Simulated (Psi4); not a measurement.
# MP3/6-311+G(d,p) run of C3H3N (SMILES C=CC#N)

What is the vertical ionisation energy of C3H3N at MP3/6-311+G**? 

The calculation is run with Psi4 1.11.

### 1 The system as given

C3H3N has 7 atoms, charge 0, and is taken as a singlet. SMILES: `C=CC#N`. The shape is that of a PBE0-D4/def2-TZVP optimisation.

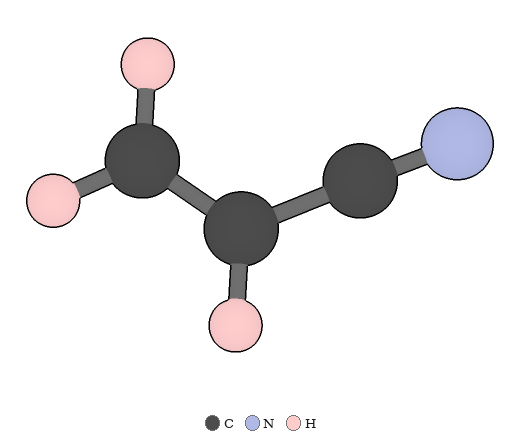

Viewed from a chosen angle; carbon dark grey, nitrogen light blue, hydrogen pink.

### 2 A single-point energy at MP3/6-311+G(d,p)

Contents of c3h3n.json:

```json
{
 "schema_name": "qcschema_input",
 "schema_version": 1,
 "molecule": {
  "schema_name": "qcschema_molecule",
  "schema_version": 2,
  "symbols": ["C", "C", "C", "N", "H", "H", "H"],
  "geometry": [-1.02203948, 1.56762231, -0.66246239, 0.70218443, 0.19883698, 0.54690564, 0.7810616, -2.48665281, 0.41352877, 0.87894942, -4.65959219, 0.33142017, -2.46539339, 0.69294367, -1.82037318, -1.02139697, 3.60826196, -0.51496927, 2.14663439, 1.07856119, 1.70595026],
  "molecular_charge": 0,
  "molecular_multiplicity": 1,
  "fix_symmetry": "c1",
  "fix_com": true,
  "fix_orientation": true
 },
 "driver": "energy",
 "model": {
  "method": "mp3",
  "basis": "6-311+G**"
 },
 "keywords": {
  "puream": true,
  "e_convergence": 1e-09,
  "d_convergence": 1e-08,
  "scf_type": "pk",
  "num_frozen_docc": 4,
  "mp_type": "conv"
 }
}
```

Started as:

```
psi4 --qcschema c3h3n.json -n 1 --memory 2200MB
```

stdout (excerpt; [...] marks lines left out):

```text
[...]
  Running in c1 symmetry.
[...]
  Nuclear repulsion =   90.529370688285738
[...]
  Multiplicity = 1
[...]
  Nalpha       = 14
  Nbeta        = 14
[...]
    Number of basis functions: 106
[...]
   @RHF iter   1:  -169.71325211366099   -1.09609e+00   3.96518e-03 ADIIS/DIIS
[...]
   @RHF iter  12:  -169.80973089217210   -5.65592e-11   9.41381e-09 DIIS
[...]
    Orbital Energies [Eh]
    ---------------------
    Doubly Occupied:
       1A    -15.579378     2A    -11.294267     3A    -11.284863
       4A    -11.282329     5A     -1.232410     6A     -1.105615
       7A     -0.889803     8A     -0.731477     9A     -0.664927
      10A     -0.587935    11A     -0.556864    12A     -0.523816
      13A     -0.474566    14A     -0.400189
[...]
  @RHF Final Energy:  -169.80973089217210
   => Energetics <=
    Nuclear Repulsion Energy =             90.5293706882857379
    One-Electron Energy =                -407.4613274331389903
    Two-Electron Energy =                 147.1222258526811686
    Total Energy =                       -169.8097308921720980
[...]
 Multipole Moments:
 ------------------------------------------------------------------------------------
     Multipole            Electronic (a.u.)      Nuclear  (a.u.)        Total (a.u.)
 ------------------------------------------------------------------------------------
 L = 1.  Multiply by 2.5417464519 to convert [e a0] to [Debye]
 Dipole X            :         -7.8125476            7.5797293           -0.2328183
 Dipole Y            :         33.2667906          -31.5585396            1.7082510
 Dipole Z            :         -3.5320480            3.4783811           -0.0536669
 Magnitude           :                                                    1.7248785
[...]
	SCS-MP2 Total Energy (a.u.)        :  -170.37093694997748
	SOS-MP2 Total Energy (a.u.)        :  -170.36543749911681
[...]
	SOS-PI-MP2 Total Energy (a.u.)     :  -170.40818416118950
[...]
	MP2 Total Energy (a.u.)            :  -170.38193585169876
[...]
	SCS-MP3 Total Energy (a.u.)        :  -170.37383230345793
[...]
	MP3 Total Energy (a.u.)            :  -170.39351726562055
[...]
```

The result, in JSON:

```text
{
 "driver": "energy",
 "model": {
  "method": "mp3",
  "basis": "6-311+G**"
 },
 "success": true,
 "return_result": -170.39351726562055,
 "properties": {
  "calcinfo_nbasis": 106,
  "calcinfo_nmo": 106,
  "calcinfo_nalpha": 14,
  "calcinfo_nbeta": 14,
  "calcinfo_natom": 7,
  "nuclear_repulsion_energy": 90.52937068828574,
  "return_energy": -170.39351726562055,
  "scf_one_electron_energy": -407.461327433139,
  "scf_two_electron_energy": 147.12222585268117,
  "scf_dipole_moment": [-0.23281832921677736, 1.7082509761601123, -0.053666922062920897],
  "scf_total_energy": -169.8097308921721,
  "scf_iterations": 12,
  "mp2_same_spin_correlation_energy": -0.1447383387999632,
  "mp2_opposite_spin_correlation_energy": -0.42746662072670744,
  "mp2_singles_energy": 0.0,
  "mp2_doubles_energy": -0.5722049595266706,
  "mp2_correlation_energy": -0.5722049595266583,
  "mp2_total_energy": -170.38193585169876
 }
}
```

Run time: 11 s. Hardware: 1 thread of AMD EPYC 9R45 (Zen 5), shared host; peak memory 1.3 GiB.

### 3 The doublet cation, same level

Contents of c3h3n.in:

```
memory 2200 MB

molecule {
  1 2
  C     -0.540840     0.829550    -0.350560
  C      0.371580     0.105220     0.289410
  C      0.413320    -1.315880     0.218830
  N      0.465120    -2.465750     0.175380
  H     -1.304630     0.366690    -0.963300
  H     -0.540500     1.909410    -0.272510
  H      1.135950     0.570750     0.902750
  symmetry c1
}

set globals {
  basis 6-311+G**
  reference uhf
  puream true
  e_convergence 1e-09
  d_convergence 1e-08
  scf_type pk
  num_frozen_docc 4
  maxiter 100
  mp_type conv
}

e = energy("mp3")
```

Started as:

```
psi4 -n 1 c3h3n.in c3h3n.out
```

c3h3n.out (excerpt; [...] marks lines left out):

```text
[...]
  Running in c1 symmetry.
[...]
  Nuclear repulsion =   90.529370654291583
[...]
  Multiplicity = 2
[...]
  Nalpha       = 14
  Nbeta        = 13
[...]
    Number of basis functions: 106
[...]
   @UHF iter   1:  -169.37135045007614   -7.54192e-01   3.15543e-03 DIIS/ADIIS
[...]
   @UHF iter  21:  -169.45911288608372   -1.80478e-11   7.55128e-09 DIIS
[...]
   @S^2 Observed:                9.391843106E-01
[...]
  @UHF Final Energy:  -169.45911288608372
   => Energetics <=
    Nuclear Repulsion Energy =             90.5293706542915828
    One-Electron Energy =                -399.8705889886851423
    Two-Electron Energy =                 139.8821054483098294
    Total Energy =                       -169.4591128860837159
  UHF NO Occupations:
  HONO-2 :   12  A 1.9790077
  HONO-1 :   13  A 1.9269147
  HONO-0 :   14  A 1.0000000
  LUNO+0 :   15  A 0.0730853
  LUNO+1 :   16  A 0.0209923
[...]
 Multipole Moments:
 ------------------------------------------------------------------------------------
     Multipole            Electronic (a.u.)      Nuclear  (a.u.)        Total (a.u.)
 ------------------------------------------------------------------------------------
 L = 1.  Multiply by 2.5417464519 to convert [e a0] to [Debye]
 Dipole X            :          0.6574899           -1.1285732           -0.4710834
 Dipole Y            :         -2.1690364            4.5956901            2.4266538
 Dipole Z            :          0.3426199           -0.5253293           -0.1827094
 Magnitude           :                                                    2.4786994
[...]
	SCS-MP2 Total Energy (a.u.)        :  -169.95247278640787
	SOS-MP2 Total Energy (a.u.)        :  -169.94798957217631
[...]
	SOS-PI-MP2 Total Energy (a.u.)     :  -169.98559547110651
[...]
	MP2 Total Energy (a.u.)            :  -169.96143921487098
[...]
	SCS-MP3 Total Energy (a.u.)        :  -169.95923713570744
[...]
	MP3 Total Energy (a.u.)            :  -169.98849661206921
[...]
```

Run time: 23 s. Hardware: 1 thread of AMD EPYC 9R45 (Zen 5), shared host; peak memory 1.3 GiB.

### 4 Results

At MP3/6-311+G**, 4 core orbitals frozen:

```
                                                                  quantity          value
                                               singlet C3H3N: total energy  -170.39352 Eh
                        singlet C3H3N: HOMO energy (Hartree–Fock orbitals)      -10.89 eV
                        singlet C3H3N: LUMO energy (Hartree–Fock orbitals)        1.52 eV
                      singlet C3H3N: HOMO–LUMO gap (Hartree–Fock orbitals)       12.41 eV
                singlet C3H3N: correlation energy (4 core orbitals frozen)     -583.8 mEh
                                              doublet cation: total energy  -169.98850 Eh
doublet cation: HOMO energy (Hartree–Fock orbitals) (highest over α and β)      -19.48 eV
 doublet cation: LUMO energy (Hartree–Fock orbitals) (lowest over α and β)       -8.37 eV
               doublet cation: correlation energy (4 core orbitals frozen)     -529.4 mEh
                         doublet cation: ⟨S²⟩ of the reference determinant          0.939
                        vertical ionisation energy (to the doublet cation)      11.021 eV
```

In words: The vertical ionisation energy comes to 11.02 eV (254 kcal/mol). ⟨S²⟩ (doublet cation) is 0.94 where a pure doublet has 0.75: the reference is spin-contaminated.
